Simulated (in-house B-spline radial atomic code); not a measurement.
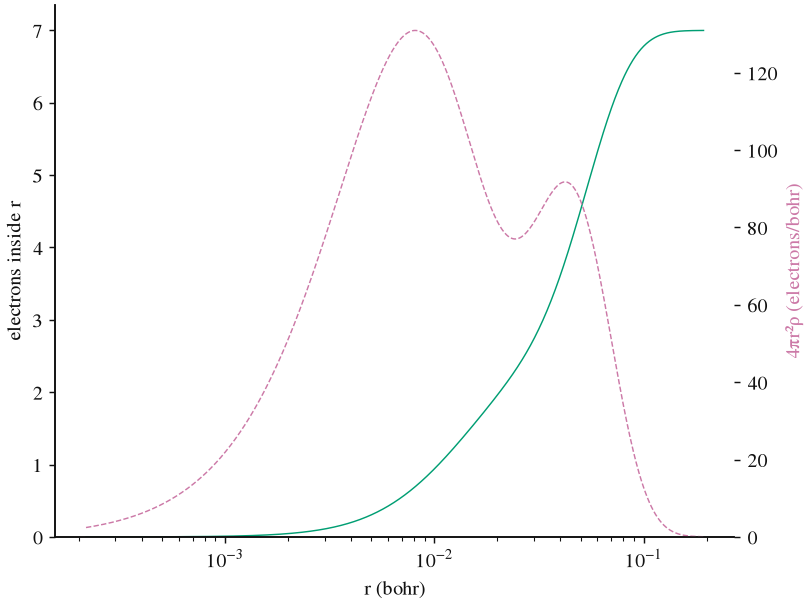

The uranium ion U⁸⁵⁺; electrons: [He] 2s2 2p3 (open shells shared over both j by 2j + 1). Computed with an in-house B-spline radial code: Dirac-Coulomb BLYP, spherical fractional occupations, Fermi nucleus, basis-set limit.

The plot shows the number of electrons inside radius r (solid) and the radial density 4πr²ρ (dashed).

Describe it and give its main numbers.

The count levels off at 7 electrons. Half of them lie within 0.0387 bohr, 90 % within 0.0787 bohr and 99 % within 0.119 bohr. The radial density has a minimum at 0.024 bohr, where the count stands at 2.3; this parts the shells that the density resolves.

The calculation behind this took 1 s (wall time) on one thread (processor not recorded).
